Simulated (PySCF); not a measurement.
## Electronic structure of LiBe (charge +1) in real space

| atom | x (Å) | y (Å) | z (Å) |
| --- | --- | --- | --- |
| Li | 0.0000 | 0.0000 | -1.4658 |
| Be | 0.0000 | 0.0000 | 1.1412 |

These are results of PySCF, PBE0/aug-cc-pVDZ(-PP), non-relativistic Hamiltonian with scalar-relativistic core potentials where named, at a bond length of 2.607 Å, not measurements.

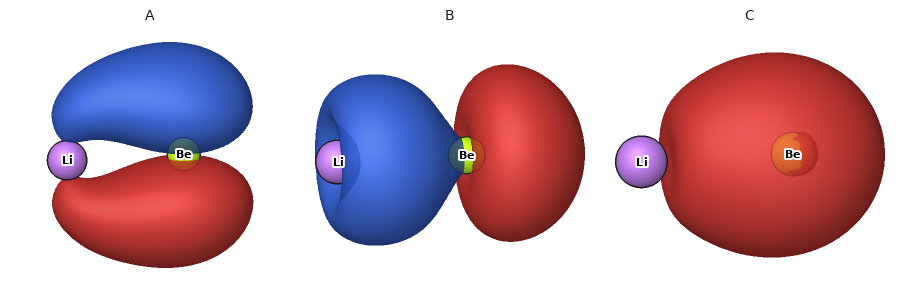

Figure 1. Three frontier orbitals, each drawn at the value that holds 80 % of its norm (red and blue are the two phases), in no order; of a degenerate pair one member is drawn.

> Label each orbital by symmetry, say whether it is occupied, and order them by energy.

Orbital C: σ, occupied, −12.15 eV; mainly on Be (75 %).
Orbital B: σ, empty, −7.11 eV; mainly on Be (70 %).
Orbital A: π, empty, −6.36 eV; mainly on Be (80 %).

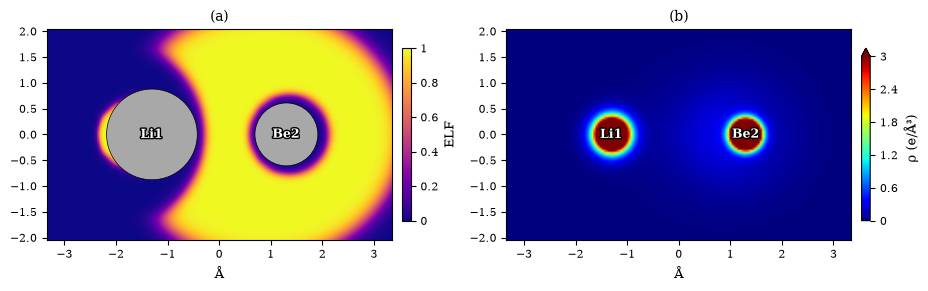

Figure 2. (a) electron localisation function; (b) electron density on a plane that holds the molecular axis. Grey discs cover the atomic cores in the ELF map.

> What does the map show?

- The section cuts through Li and Be sites.
- Li–Be (2.61 Å): the density is about 0.14 e/Å³ at the midpoint; the ELF peaks at about 1 between the atoms.

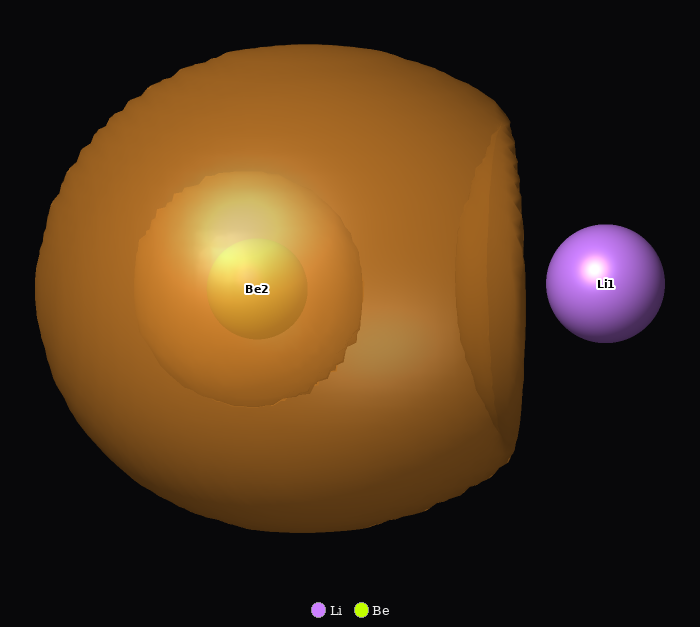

Figure 3. Isosurface of the electron localisation function at 0.85 (orange), seen from one side. Core shells and regions of very low density are left out.

> Where are the electrons localised?

The ELF exceeds this value in one region wrapped around Be (its valence shell).
